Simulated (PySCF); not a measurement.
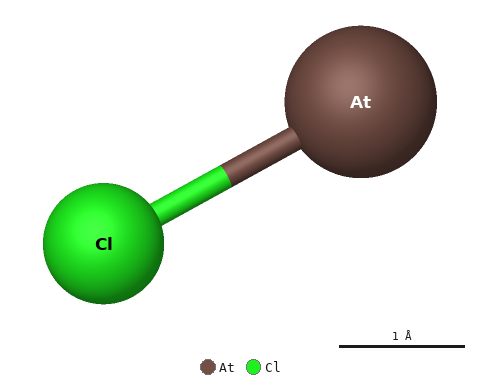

A diatomic species, drawn at its LC-wPBE/def2-TZVPP bond length. Charge 0, singlet. Program: PySCF 2.14.0; At def2-TZVPP with ECP60, Cl def2-TZVPP; scalar-relativistic core potentials.

Give the equilibrium distance, the harmonic wavenumber and the dissociation energy to ground-configuration atoms with LC-wPBE/def2-TZVPP; MP2/def2-TZVPP; PBE0/def2-TZVPP; revPBE/def2-TZVPP.

The species is AtCl.

| level | r_e (Å) | ω_e (cm⁻¹) | D_e (eV) |
| --- | --- | --- | --- |
| LC-wPBE/def2-TZVPP | 2.383 | 391 | 2.09 |
| MP2/def2-TZVPP | 2.401 | 377 | 2.33 |
| PBE0/def2-TZVPP | 2.407 | 368 | 2.34 |
| revPBE/def2-TZVPP | 2.445 | 340 | 2.36 |
